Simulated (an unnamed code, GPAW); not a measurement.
# 1T-ZrS2 bilayer, AA: simulated STM images

What would a tunnelling microscope show on 1T-ZrS2 bilayer, AA?

Program: GPAW 26.7.0 and the unnamed code. Level of theory: unnamed-code plane waves; layer without images along its normal, relaxation of atoms and in-plane cell, with D3(BJ) dispersion, in the first sound run; inputs show where later runs differ. Results are calculated unless marked as measured.

**1. The structure**

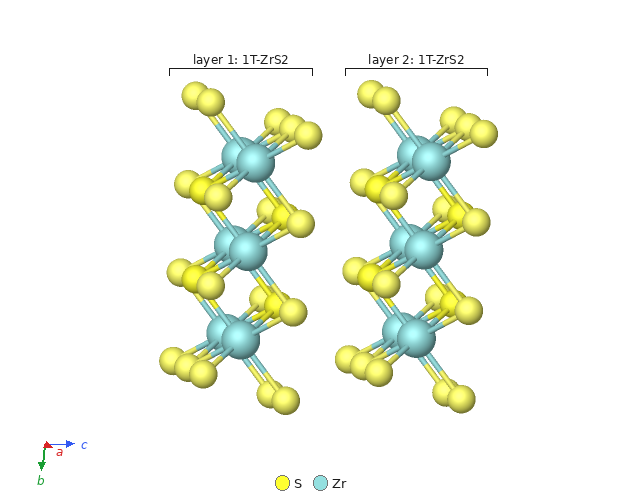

Start, viewed from the side, with the c axis across the page; sulfur yellow, zirconium light teal. 1×2×1 cells are drawn. Some periodic images of atoms are drawn too.

The cell holds 6 atoms: 4 S and 2 Zr. Cell: a = 3.680 Å, b = 3.680 Å, c = 25.302 Å, α = 90.0°, β = 90.0°, γ = 120.0°. Regions: layer 1: 1T-ZrS2, 3 atoms (2 S and 1 Zr); layer 2: 1T-ZrS2, 3 atoms (2 S and 1 Zr). Vacuum lies along c.

**2. Relaxing the atoms**

Forces are removed first; all later runs use this geometry.

The input, input.yaml:

```yaml
crystal:
  lattice:
    - [3.68, 0.0, 0.0]
    - [-1.84, 3.1869734859, 0.0]
    - [0.0, 0.0, 25.3016082617]
  atoms:
    - { symbol: S, position: [0.6666666667, 0.3333333333, 0.3161854344] }
    - { symbol: Zr, position: [0.0, 0.0, 0.3784503327] }
    - { symbol: S, position: [0.3333333333, 0.6666666667, 0.440715231] }
    - { symbol: S, position: [0.6666666667, 0.3333333333, 0.559284769] }
    - { symbol: Zr, position: [0.0, 0.0, 0.6215496673] }
    - { symbol: S, position: [0.3333333333, 0.6666666667, 0.6838145656] }
  periodic: [true, true, false]
kpoints:
  mp_grid: { grid: [9, 9, 1] }
hamiltonian:
  xc: pbe
  dispersion: d3bj
scf:
  occupations: { method: fermi_dirac, width: 0.05 }
relax:
  f_tol: 0.01
  max_steps: 90
  cell: {}
```

The run is started by

```console
> dft run input.yaml --threads 2 --pin off --max-ram 4096MiB --backend cpu --events-out ev --progress --plain --runs-dir out
```

Numbers of over 12 decimals in the logs are rounded to 6 here.

The log of the run:

```text
Warning: crystal.periodic: the lattice vector that does not repeat stood 0.000° off the slab's normal, 25.302 Å along it as the deck builds it. The run solves the slab on a vector along the normal, 42.403 Å long, with every atom where it was (on the deck's vector they left 16.00 Å outside them, and the widest stretch free of ions among them is 3.00 Å). A fractional position that the run reports is one of the run's ce [...]
crystal.periodic: the lattice vector that does not repeat stood 0.000° off the slab's normal, 25.302 Å along it as the deck builds it. The run solves the slab on a vector along the normal, 42.403 Å long, with every atom where it was (on the deck's vector they left 16.00 Å outside them, and the widest stretch free of ions among them is 3.00 Å). A fractional position that the run reports is one of the run's cell, which [...]
Engine: dft, x86_64-unknown-linux-gnu
Pseudopotentials: kind: paw
Pseudopotential: S, paw, valence charge 6, recommended cutoff 420 eV (normal), S.paw
Pseudopotential: Zr, paw, valence charge 12, recommended cutoff 420 eV (normal), Zr.paw
Functional definition: PBE
  parameter kappa = 0.804
  parameter beta = 0.066725
  exchange = pbe_x(kappa = kappa, mu = beta*pi^2/3)
  correlation = pbe_c(beta = beta)
Crystal: 6 atoms, lattice volume = 497.308 Å³
Basis set: ecut = 420 eV, 9717 PW (Γ), exchange–correlation on 50×50×576 points (8 copies of the dense FFT grid, shifted against one another)
Bands: 30, of which v1, the nominal top of the filled ones, is band 24 counted from 1 (23 counted from 0)
Symmetry: 12 space group operations
Space group: P-3m1 (ITA 164), of the structure as read, at distance tolerance 7.9e-5 Å
k-points: 12 of 81
Non-local potential: S, projectors of the file, l = 0: 2, l = 1: 2, l = 2: 2
Non-local potential: Zr, projectors of the file, l = 0: 3, l = 1: 2, l = 2: 2, l = 3: 2
PAW form: soft (Blöchl's): semilocal exchange-correlation on the pseudo side does not see the compensation charge
PAW one-centre angular grid: S, 110 points (default); XC on 64 Gauss nodes
PAW one-centre angular grid: Zr, 590 points (default); XC on 64 Gauss nodes
Initial density: superposition of atomic densities (neutral atoms: chi_scale 0, normalization atom), corrected by the library's trained network
Initial wavefunctions: pseudopotential atomic-orbital guess
Functional: x = pbe(κ = 0.804, μ = 0.219515), c = pbe(β = 0.066725)
SCF iter   1: F=—  HF=-11986.626151 eV  |F-HF|=—  |Δ(HF+E_count)|=         —  Δρ=7.26e-4  dr2=1.53e-2  ethr=1.77e-3  ⟨swp⟩=9.8  Hψ=2250  notcnv=0
preconditioner: auto → Resta (q_TF=auto, 1.848 Å⁻¹)  ε∞=2.9  [insulator: Δε(μ)=0.767 eV  Ē_g=6.880 eV  σ=0.050 eV  W_gap=1.00  n_scr=24 (ndim 8)  ℏωp=9.4 eV  f_vac=0.696  D(μ)=0.00/eV (n_scr^D=0)  ε∞_Penn≈2.9  vacuum switching on, ρ_ref=3.4e-3 e/Å³]
SCF iter   2: F=—  HF=-11986.625754 eV  |F-HF|=—  |Δ(HF+E_count)|=   3.98e-4  Δρ=6.30e-4  dr2=1.16e-2  ethr=3.19e-5  ⟨swp⟩=3.4  Hψ=888  notcnv=0  defer=5
SCF iter   3: F=—  HF=-11986.624739 eV  |F-HF|=—  |Δ(HF+E_count)|=   1.01e-3  Δρ=2.55e-4  dr2=5.51e-4  ethr=2.41e-5  ⟨swp⟩=2.0  Hψ=442  notcnv=0  defer=5
SCF iter   4: F=—  HF=-11986.625606 eV  |F-HF|=—  |Δ(HF+E_count)|=   8.67e-4  Δρ=8.10e-5  dr2=9.79e-5  ethr=1.15e-6  ⟨swp⟩=3.2  Hψ=729  notcnv=0  defer=5
SCF iter   5: F=—  HF=-11986.625842 eV  |F-HF|=—  |Δ(HF+E_count)|=   2.37e-4  Δρ=4.81e-5  dr2=3.37e-5  ethr=2.04e-7  ⟨swp⟩=2.8  Hψ=675  notcnv=0  defer=5
SCF iter   6: F=—  HF=-11986.625834 eV  |F-HF|=—  |Δ(HF+E_count)|=   8.65e-6  Δρ=1.63e-5  dr2=5.21e-6  ethr=7.03e-8  ⟨swp⟩=2.6  Hψ=559  notcnv=0  defer=5
SCF iter   7: F=—  HF=-11986.625836 eV  |F-HF|=—  |Δ(HF+E_count)|=   2.04e-6  Δρ=5.75e-6  dr2=2.06e-7  ethr=1.09e-8  ⟨swp⟩=3.1  Hψ=631  notcnv=0  defer=5
SCF iter   8: F=-11986.625837 eV  HF=-11986.625837 eV  |F-HF|=1.38e-8  |Δ(HF+E_count)|=   8.60e-7  Δρ=1.19e-6  dr2=8.10e-9  ethr=2.08e-10  ⟨swp⟩=6.6  Hψ=1648  notcnv=0
SCF 1 converged in 8 iterations: F = -11986.625837 eV  dr2 = 8.10e-9
  greatest PAW one-centre occupation: 0.995 electrons in one spin orbital (limit 2), on the Zr atom at site 4 (counted from 0), in its partial waves of l = 0
relax step   1: F+E_penalty+E_count = -11986.62583669 eV  Δ(F+E_penalty+E_count) = +0.000e0 eV  max|allowed force component| = 1.363e0 eV/Å  Δτ_max = 0.0000 Å  P = -7.530 N/m  Ω = 497.308 Å³  fix = [c, alpha, beta]  reactions: c +0.000 N/m  (8 SCF iters, dr2 threshold 1.00e-7 eV, accepted)
Crystal: 6 atoms, lattice volume = 489.249 Å³
Basis set: ecut = 420 eV, 9417 PW (Γ), exchange–correlation on 50×50×576 points (8 copies of the dense FFT grid, shifted against one another)
Initial density: handed on by an earlier stage of this run
Initial wavefunctions: those handed on with the density
iter 1 solved again at ethr=1.26e-3 eV; its pass at ethr=3.10e-3 eV (dr2=6.03e-1 eV) is discarded
SCF iter   1: F=—  HF=-11987.029632 eV  |F-HF|=—  |Δ(HF+E_count)|=         —  Δρ=5.90e-3  dr2=6.81e-1  ethr=1.26e-3  ⟨swp⟩=2.0  Hψ=2597  notcnv=0
preconditioner: auto → Resta (q_TF=auto, 1.853 Å⁻¹)  ε∞=2.7  [insulator: Δε(μ)=1.175 eV  Ē_g=7.187 eV  σ=0.050 eV  W_gap=1.00  n_scr=24 (ndim 8)  ℏωp=9.5 eV  f_vac=0.705  D(μ)=0.00/eV (n_scr^D=0)  ε∞_Penn≈2.7  vacuum switching on, ρ_ref=3.7e-3 e/Å³]
SCF iter   2: F=—  HF=-11986.897287 eV  |F-HF|=—  |Δ(HF+E_count)|=   1.32e-1  Δρ=2.78e-3  dr2=6.75e-2  ethr=1.26e-3  ⟨swp⟩=3.1  Hψ=677  notcnv=0
SCF iter   3: F=—  HF=-11986.881159 eV  |F-HF|=—  |Δ(HF+E_count)|=   1.61e-2  Δρ=1.06e-3  dr2=7.66e-3  ethr=1.41e-4  ⟨swp⟩=3.0  Hψ=786  notcnv=0
SCF iter   4: F=—  HF=-11986.879998 eV  |F-HF|=—  |Δ(HF+E_count)|=   1.16e-3  Δρ=3.95e-4  dr2=2.19e-3  ethr=1.60e-5  ⟨swp⟩=3.3  Hψ=771  notcnv=0
SCF iter   5: F=—  HF=-11986.879855 eV  |F-HF|=—  |Δ(HF+E_count)|=   1.43e-4  Δρ=1.94e-4  dr2=5.24e-4  ethr=4.56e-6  ⟨swp⟩=3.2  Hψ=623  notcnv=0
SCF iter   6: F=—  HF=-11986.879985 eV  |F-HF|=—  |Δ(HF+E_count)|=   1.30e-4  Δρ=6.84e-5  dr2=4.71e-5  ethr=1.09e-6  ⟨swp⟩=2.6  Hψ=513  notcnv=0
SCF iter   7: F=—  HF=-11986.879993 eV  |F-HF|=—  |Δ(HF+E_count)|=   7.40e-6  Δρ=1.43e-5  dr2=1.39e-6  ethr=9.81e-8  ⟨swp⟩=2.7  Hψ=667  notcnv=0
SCF iter   8: F=-11986.879994 eV  HF=-11986.879994 eV  |F-HF|=2.30e-8  |Δ(HF+E_count)|=   1.07e-6  Δρ=2.20e-6  dr2=3.13e-8  ethr=1.25e-9  ⟨swp⟩=6.7  Hψ=1694  notcnv=0
SCF 2 converged in 8 iterations: F = -11986.879994 eV  dr2 = 3.13e-8
relax step   2: F+E_penalty+E_count = -11986.87999395 eV  Δ(F+E_penalty+E_count) = -2.542e-1 eV  max|allowed force component| = 8.805e-1 eV/Å  Δτ_max = 0.1949 Å  P = +3.652 N/m  Ω = 489.249 Å³  energy of the carried Pulay correction = +1.885e-4 eV  fix = [c, alpha, beta]  reactions: c +0.000 N/m  (8 SCF iters, dr2 threshold 6.00e-7 eV, accepted)
Crystal: 6 atoms, lattice volume = 489.418 Å³
iter 1 solved again at ethr=5.70e-4 eV; its pass at ethr=3.10e-3 eV (dr2=2.74e-1 eV) is discarded
SCF iter   1: F=—  HF=-11987.055287 eV  |F-HF|=—  |Δ(HF+E_count)|=         —  Δρ=5.69e-3  dr2=2.67e-1  ethr=5.70e-4  ⟨swp⟩=2.0  Hψ=2541  notcnv=0
preconditioner: auto → Resta (q_TF=auto, 1.853 Å⁻¹)  ε∞=2.7  [insulator: Δε(μ)=1.125 eV  Ē_g=7.287 eV  σ=0.050 eV  W_gap=1.00  n_scr=24 (ndim 8)  ℏωp=9.5 eV  f_vac=0.707  D(μ)=0.00/eV (n_scr^D=0)  ε∞_Penn≈2.7  vacuum switching on, ρ_ref=3.9e-3 e/Å³]
SCF iter   2: F=—  HF=-11987.032269 eV  |F-HF|=—  |Δ(HF+E_count)|=   2.30e-2  Δρ=2.82e-3  dr2=1.24e-1  ethr=5.57e-4  ⟨swp⟩=2.9  Hψ=616  notcnv=0
SCF iter   3: F=—  HF=-11987.020708 eV  |F-HF|=—  |Δ(HF+E_count)|=   1.16e-2  Δρ=2.06e-3  dr2=2.58e-2  ethr=2.59e-4  ⟨swp⟩=3.2  Hψ=687  notcnv=0
SCF iter   4: F=—  HF=-11987.020239 eV  |F-HF|=—  |Δ(HF+E_count)|=   4.70e-4  Δρ=8.82e-4  dr2=7.23e-3  ethr=5.36e-5  ⟨swp⟩=2.9  Hψ=630  notcnv=0
SCF iter   5: F=—  HF=-11987.019543 eV  |F-HF|=—  |Δ(HF+E_count)|=   6.96e-4  Δρ=2.36e-4  dr2=1.89e-4  ethr=1.51e-5  ⟨swp⟩=2.9  Hψ=649  notcnv=0
SCF iter   6: F=—  HF=-11987.019927 eV  |F-HF|=—  |Δ(HF+E_count)|=   3.84e-4  Δρ=5.61e-5  dr2=1.26e-5  ethr=3.93e-7  ⟨swp⟩=2.8  Hψ=768  notcnv=0
SCF iter   7: F=-11987.019932 eV  HF=-11987.019931 eV  |F-HF|=1.55e-7  |Δ(HF+E_count)|=   4.60e-6  Δρ=9.68e-6  dr2=4.82e-7  ethr=1.25e-9  ⟨swp⟩=5.2  Hψ=2179  notcnv=0
SCF 3 converged in 7 iterations: F = -11987.019932 eV  dr2 = 4.82e-7
relax step   3: F+E_penalty+E_count = -11987.01993159 eV  Δ(F+E_penalty+E_count) = -1.399e-1 eV  max|allowed force component| = 7.148e-2 eV/Å  Δτ_max = 0.1935 Å  P = -0.784 N/m  Ω = 489.418 Å³  energy of the carried Pulay correction = +1.845e-4 eV  fix = [c, alpha, beta]  reactions: c -0.000 N/m  (7 SCF iters, dr2 threshold 6.00e-7 eV, accepted)
[...]
relax step   4: F+E_penalty+E_count = -11987.00644418 eV  Δ(F+E_penalty+E_count) = +1.349e-2 eV  max|allowed force component| = 1.519e-1 eV/Å  Δτ_max = 0.1950 Å  P = +0.050 N/m  Ω = 486.716 Å³  energy of the carried Pulay correction = +2.484e-4 eV  fix = [c, alpha, beta]  (9 SCF iters, dr2 threshold 4.12e-7 eV, rejected (line search))
[...]
relax step   5: F+E_penalty+E_count = -11987.02634138 eV  Δ(F+E_penalty+E_count) = -6.410e-3 eV  max|allowed force component| = 2.088e-2 eV/Å  Δτ_max = 0.0533 Å  P = -0.022 N/m  Ω = 487.302 Å³  energy of the carried Pulay correction = +2.345e-4 eV  fix = [c, alpha, beta]  reactions: c -0.000 N/m  (12 SCF iters, accepted)
[...]
relax step   6: F+E_penalty+E_count = -11987.02710341 eV  Δ(F+E_penalty+E_count) = -7.620e-4 eV  max|allowed force component| = 2.656e-3 eV/Å  Δτ_max = 0.0231 Å  P = +0.016 N/m  Ω = 486.953 Å³  energy of the carried Pulay correction = +2.428e-4 eV  fix = [c, alpha, beta]  reactions: c +0.000 N/m  (8 SCF iters, dr2 threshold 2.72e-8 eV, accepted)
Initial wavefunctions: pseudopotential atomic-orbital guess (no wavefunctions were taken with the density)
iter 1 solved again at ethr=6.41e-8 eV; its pass at ethr=3.10e-3 eV (dr2=3.08e-5 eV) is discarded
SCF iter   1: F=—  HF=-11987.026736 eV  |F-HF|=—  |Δ(HF+E_count)|=         —  Δρ=1.00e-5  dr2=6.55e-8  ethr=6.41e-8  ⟨swp⟩=6.8  Hψ=4255  notcnv=0
preconditioner: auto → Resta (q_TF=auto, 1.854 Å⁻¹)  ε∞=2.7  [insulator: Δε(μ)=1.037 eV  Ē_g=7.248 eV  σ=0.050 eV  W_gap=1.00  n_scr=24 (ndim 8)  ℏωp=9.5 eV  f_vac=0.710  D(μ)=0.00/eV (n_scr^D=0)  ε∞_Penn≈2.7  vacuum switching on, ρ_ref=3.8e-3 e/Å³]
SCF iter   2: F=—  HF=-11987.026828 eV  |F-HF|=—  |Δ(HF+E_count)|=   9.21e-5  Δρ=5.14e-6  dr2=1.83e-8  ethr=1.36e-10  ⟨swp⟩=3.9  Hψ=1054  notcnv=0
SCF iter   3: F=—  HF=-11987.026828 eV  |F-HF|=—  |Δ(HF+E_count)|=   4.65e-8  Δρ=1.41e-6  dr2=1.97e-8  ethr=3.81e-11  ⟨swp⟩=2.6  Hψ=698  notcnv=0
SCF iter   4: F=—  HF=-11987.026828 eV  |F-HF|=—  |Δ(HF+E_count)|=  6.57e-10  Δρ=3.26e-7  dr2=9.00e-10  ethr=3.81e-11  ⟨swp⟩=2.9  Hψ=578  notcnv=0
SCF iter   5: F=—  HF=-11987.026828 eV  |F-HF|=—  |Δ(HF+E_count)|=  6.18e-11  Δρ=1.44e-7  dr2=2.72e-10  ethr=1.88e-12  ⟨swp⟩=3.6  Hψ=788  notcnv=0
SCF iter   6: F=—  HF=-11987.026828 eV  |F-HF|=—  |Δ(HF+E_count)|=  5.46e-11  Δρ=6.86e-8  dr2=7.04e-11  ethr=1.00e-12  ⟨swp⟩=1.2  Hψ=372  notcnv=0
SCF iter   7: F=-11987.026828 eV  HF=-11987.026828 eV  |F-HF|=6.18e-11  |Δ(HF+E_count)|=  2.36e-11  Δρ=2.16e-8  dr2=5.68e-12  ethr=1.00e-12  ⟨swp⟩=8.4  Hψ=2435  notcnv=0
SCF 7 converged in 7 iterations: F = -11987.026828 eV  dr2 = 5.68e-12
relax step   7: F+E_penalty+E_count = -11987.02682848 eV  Δ(F+E_penalty+E_count) = +2.749e-4 eV  max|allowed force component| = 2.674e-3 eV/Å  Δτ_max = 0.0000 Å  P = +0.017 N/m  Ω = 486.953 Å³  fix = [c, alpha, beta]  reactions: c +0.000 N/m  stress off target by 1.73e-2 N/m on what of the cell is left free  SCF on the basis re-selected at this cell (its energy is not comparable with the rows above)  (7 SCF iters)
basis re-selected at this cell: Δ(F+E_penalty+E_count) = +2.749e-4 eV, ΔP = +0.002 N/m vs the last step (what re-selecting the basis moved, of the pressure what is left beyond the Pulay correction that the steps carried, after the strain that the cell walked since its last selection, with what the two solves' SCF thresholds leave and, on support functions, any second-order correction that the steps lacked; it is no m [...]
SCF converged after 7 iterations
Free energy (F): -11987.026828 eV
Harris-Foulkes:  -11987.026828 eV  (|F-HF|=6.18e-11)
Internal energy: -11987.026825 eV  (E = F + TS)
E sigma→0 (E₀):  -11987.026827 eV
Entropy (-TS):   -0.000004 eV (-0.001 meV/atom)
Fermi energy:    -5.887213 eV
--- Per-component energies (eV) ---
  E_band       = -971.269001
  E_kinetic    = 1094.282046
  E_local      = -130008.129857  (includes V_loc(G=0)·N_el)
  E_nonlocal   = 269.263959
  E_hartree    = 64293.042422
  E_xc         = -714.037515
  E_vxc        = -734.316820  (∫ρ·V_xc dr)
  E_paw        = -8307.709828  (= ΣΔE_a)
  E_vpaw       = -178.453011  (= ΣTr[D̂ρ^β])
  E_aug_tail   = 0.000054  (compensation charges beyond the density's cutoff)
  E_ewald      = 61388.066322
  E_disp       = -1.804429  (pairwise vdW)
  E_smearing   = -0.000004  (= −TS)
  E_closure    = 0.000000  (closes the sum)
  Σ components = -11987.026828   (vs F -11987.026828, Δ=0.00e0)
--- Forces (eV/Å), atoms counted from 1 ---
  atom   1  S      0.00000000     0.00000000     0.00129422
  atom   2  Zr     0.00000000     0.00000000     0.00267449
  atom   3  S      0.00000000     0.00000000     0.00022014
  atom   4  S     -0.00000000     0.00000000    -0.00022014
  atom   5  Zr    -0.00000000    -0.00000000    -0.00267449
  atom   6  S     -0.00000000     0.00000000    -0.00129422
  max |Σ_I F_I| component: 1.84e-17 eV/Å
--- 2D stress c σ (N/m, compression-positive) ---
        0.017329       0.000000      -0.000000
        0.000000       0.017329      -0.000000
       -0.000000      -0.000000       0.000000
  P = ½ c Tr σ = 0.0173 N/m
--- Relaxed structure (6 steps of the walk, 5 accepted, 1 SCFs on fresh bases) ---
  F+E_penalty+E_count = -11987.02682848 eV   max|allowed force component| = 2.674e-3 eV/Å   (the final SCF, on the basis selected at the relaxed cell)
  cell:  # Å, volume = 486.9526 Å³
    - [3.641486, 0.0, 0]
    - [-1.820743, 3.153619, 0]
    - [0, 0, 42.403217]
  atoms:
    - { symbol: S, position: [0.666667, 0.333333, 0.196114] }
    - { symbol: Zr, position: [0, 0, 0.230580] }
    - { symbol: S, position: [0.333333, 0.666667, 0.264980] }
    - { symbol: S, position: [0.666667, 0.333333, 0.331711] }
    - { symbol: Zr, position: [0, 0, 0.366111] }
    - { symbol: S, position: [0.333333, 0.666667, 0.400577] }
```

Elapsed: 39 s, on 2 threads of Intel Xeon Platinum 8559C (Emerald Rapids), shared host; peak memory 0.8 GiB; 75 s of CPU time.

The steps of the relaxation:

```
step  energy less that of the first step (eV)  largest force component (eV/Å)  volume (Å³)
   1                                   0.0000                          1.3633       497.31
   2                                  -0.2542                          0.8805       489.25
   3                                  -0.3941                          0.0715       489.42
   4                                  -0.3806                          0.1519       486.72
   5                                  -0.4005                          0.0209       487.30
   6                                  -0.4013                          0.0027       486.95
  7*                                  -0.4010                          0.0027       486.95
```

Relaxation steps marked * repeat the geometry before them on a plane-wave basis chosen anew for their cell, so energy and pressure can jump there. Relaxation step 4 was tried and not accepted.

The run keeps the 12 symmetry operations that it works with, so distortions that break them were not tested.

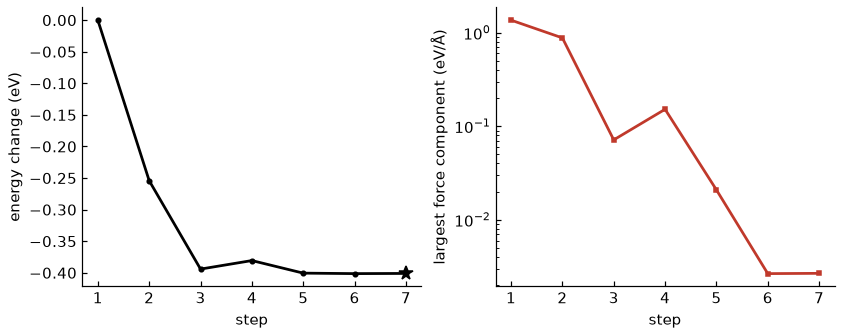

Energy and largest force along the relaxation. Stars mark steps on a basis chosen anew.

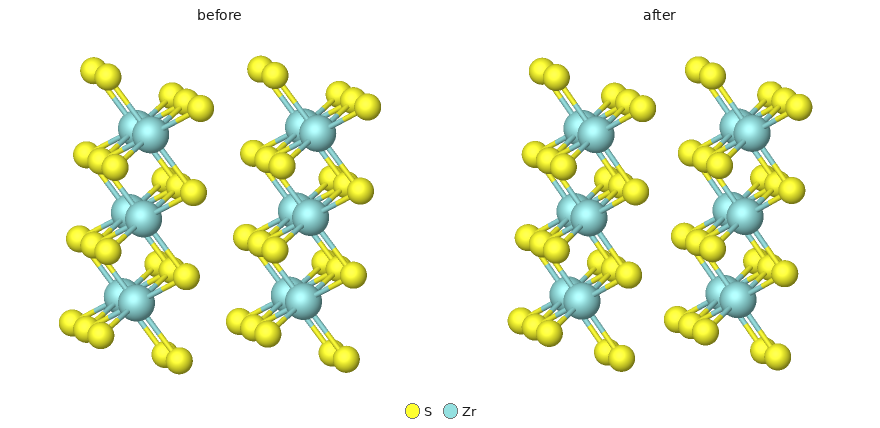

Before and after, at one scale.

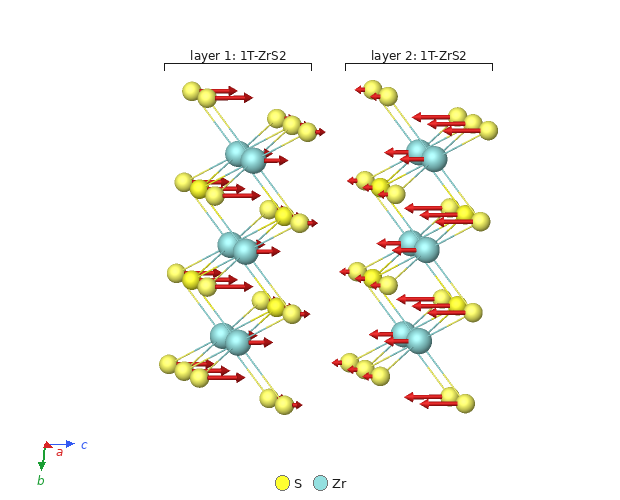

Displacements in the relaxation, exaggerated, measured against the changing cell; the longest in the cell stands for 0.32 Å. 1×2×1 cells are drawn. Some periodic images of atoms are drawn too.

```
cell as run  before  after  change
      a (Å)   3.680  3.641  -1.0 %
      b (Å)   3.680  3.641  -1.0 %
```

The atoms that moved most (Å, along periodic axes as changes of fractional coordinates times the final cell, across vacuum about the mean position):

```
atom     dx     dy      dz  length
  S1  0.000  0.000   0.316   0.316
  S6  0.000  0.000  -0.316   0.316
 Zr5  0.000  0.000  -0.202   0.202
 Zr2  0.000  0.000   0.202   0.202
  S4  0.000  0.000  -0.085   0.085
  S3  0.000  0.000   0.085   0.085
```

Final coordinates:

```cif
data_structure
_symmetry_space_group_name_H-M 'P 1'
_symmetry_Int_Tables_number 1
_cell_length_a 3.6415
_cell_length_b 3.6415
_cell_length_c 42.4032
_cell_angle_alpha 90.000
_cell_angle_beta 90.000
_cell_angle_gamma 120.000
_cell_volume 486.95
loop_
_atom_site_label
_atom_site_type_symbol
_atom_site_fract_x
_atom_site_fract_y
_atom_site_fract_z
_atom_site_occupancy
S1 S 0.66667 0.33333 0.19611 1
Zr2 Zr 0.00000 0.00000 0.23058 1
S3 S 0.33333 0.66667 0.26498 1
S4 S 0.66667 0.33333 0.33171 1
Zr5 Zr 0.00000 0.00000 0.36611 1
S6 S 0.33333 0.66667 0.40058 1
```

Numbers from this step:

```yaml
free_energy: -11987.0268 eV
gap_by_band_count: 1.037 eV
symmetry_operations: 12
```

The relaxation lowered the energy of the cell by 0.401 eV.

(Part 1 of 4 ends here.)

[Logs are printed without paths, hosts, clocks, repeated set-up lines and the standing remarks that a program may print on its own settings, such as how far it seeks lower states.]

[Hosts, paths, dates, database ids (printed as entryN), source tags and the programs' standing remarks are cut or masked in the printed files.]
